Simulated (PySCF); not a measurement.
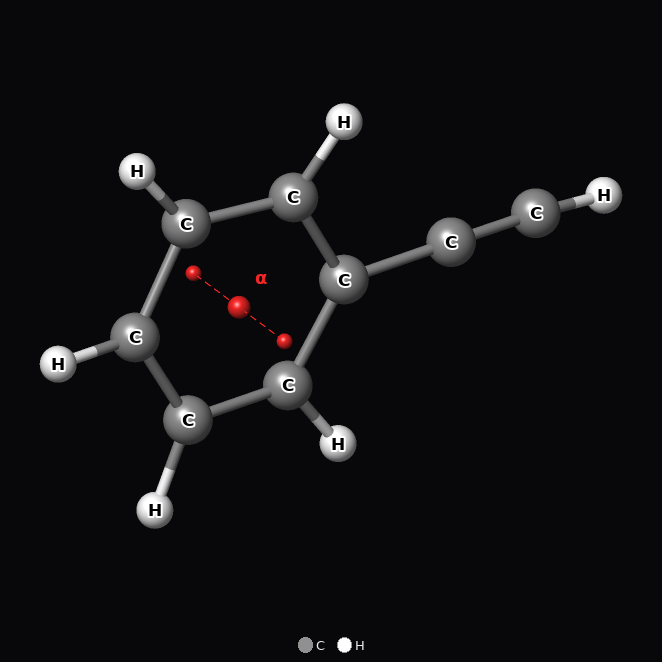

The small points mark where nucleus-independent chemical shifts (NICS) were computed: at the centre of each lettered ring and 1 Å above and below it. Geometry: a frame of a GFN2-xTB molecular-dynamics simulation, not a minimum. Method: GIAO PBE0/pcSseg-1 NMR shielding, non-relativistic, gas phase (PySCF 2.14.0).

Give NICS(0), NICS(1) and the out-of-plane component NICS(1)zz for each ring (means of the two sides).

```csv
ring,members,NICS(0),NICS(1),NICS(1)zz
α,C6,−8.3,−10.9,−27.1
```

Values in ppm.

### What do the values say about the ring currents?

Ring α: diatropic, as in an aromatic ring. NICS is one index among several.

Cost: the PBE0/pcSseg-1 NMR shielding run behind this (14 atoms in its input) took 17 s of wall time on one thread of Arm Neoverse V2, with a peak memory of 0.81 GiB. The host was shared with other jobs, which can slow a run.
